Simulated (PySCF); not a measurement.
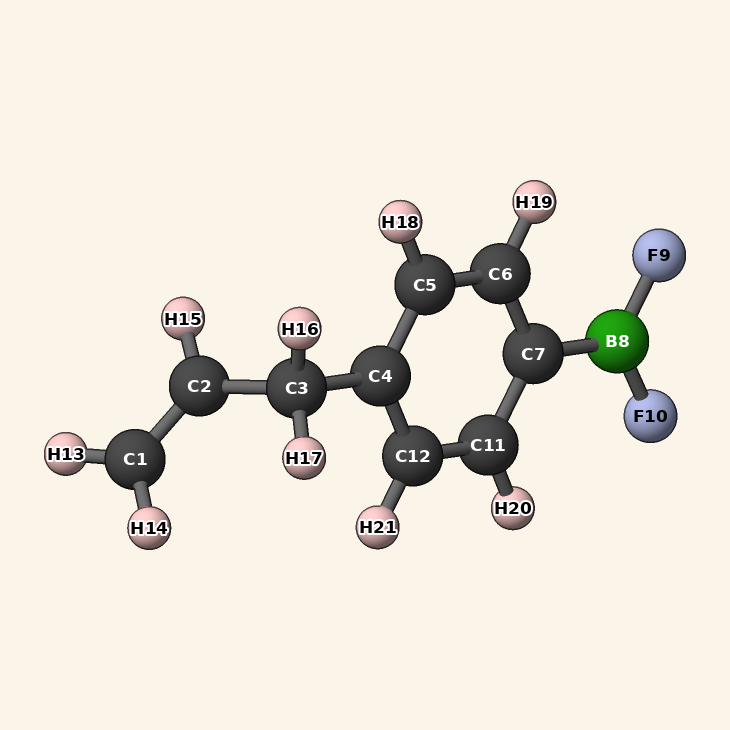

Computed geometry: PBE0-D3(BJ)/def2-SVP optimisation. No frequency run is at hand to confirm it as a minimum. Level of theory: GIAO PBE0/pcSseg-1 NMR shielding, non-relativistic, IEF-PCM water (PySCF 2.14.0). Principal shieldings σ11 ≤ σ22 ≤ σ33, span Ω = σ33 − σ11, skew κ = 3(σiso − σ22)/Ω.

Give the shielding tensors of the B atoms.

```
atom   σ11   σ22   σ33  σiso     Ω      κ
  B8  63.0  77.2  86.6  75.6  23.6  −0.20
```

Shieldings and span in ppm.

The PBE0/pcSseg-1 NMR shielding run behind this (21 atoms in its input) took 2.3 min on one thread (processor not recorded).
